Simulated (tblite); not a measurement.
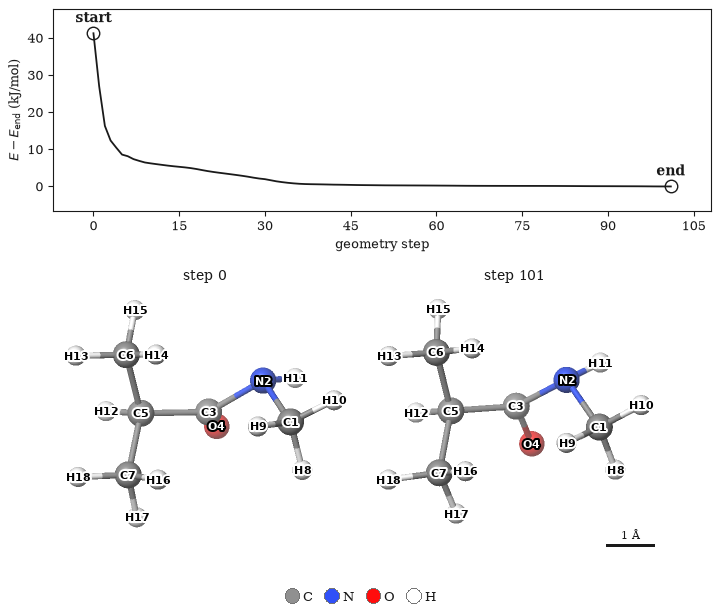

First and last geometry of a relaxation of C₅H₁₁NO (charge −1, multiplicity 2), with the history of the run. A ball-and-stick model, seen face on.

The calculation used GFN2-xTB geometry optimisation, gas phase in tblite 0.8.0. 

**What do the curves and the structures tell?**

It converged. After 101 geometry steps the energy has fallen by 41.3 kJ/mol. H11 moves most after the best rigid fit: 0.42 Å. By element the largest moves are H 0.42 Å, O 0.39 Å, N 0.19 Å, C 0.16 Å. Near-neighbour distances that change, for instance: C3–O4 1.235 → 1.305 Å, C5–C7 1.525 → 1.553 Å, C1–H10 1.083 → 1.099 Å, C5–C6 1.542 → 1.528 Å. Among the angles between lasting bonds that change: N2–C3–C5 124.8° → 114.6°, N2–C3–O4 115.0° → 119.6°, C1–N2–C3 110.5° → 115.0°.

| step | E − E(0), kJ/mol |
| --- | --- |
| 0 | 0.00 |
| 1 | -14.28 |
| 2 | -24.95 |
| 3 | -28.89 |
| 4 | -30.83 |
| 5 | -32.68 |
| 6 | -33.11 |
| 7 | -33.90 |
| 8 | -34.37 |
| 9 | -34.81 |
| 10 | -35.04 |
| 15 | -35.97 |
| 20 | -37.13 |
| 24 | -37.97 |
| 29 | -39.13 |
| 34 | -40.28 |
| 39 | -40.68 |
| 44 | -40.82 |
| 48 | -40.91 |
| 53 | -40.97 |
| 58 | -41.01 |
| 63 | -41.05 |
| 67 | -41.09 |
| 72 | -41.11 |
| 77 | -41.12 |
| 82 | -41.14 |
| 87 | -41.18 |
| 91 | -41.20 |
| 96 | -41.22 |
| 101 | -41.26 |

The GFN2-xTB geometry optimisation behind this (18 atoms in its input) took 0.54 s of wall time on one thread of Arm Neoverse V1, with a peak memory of 0.18 GiB. The host was shared, so the time is rough.
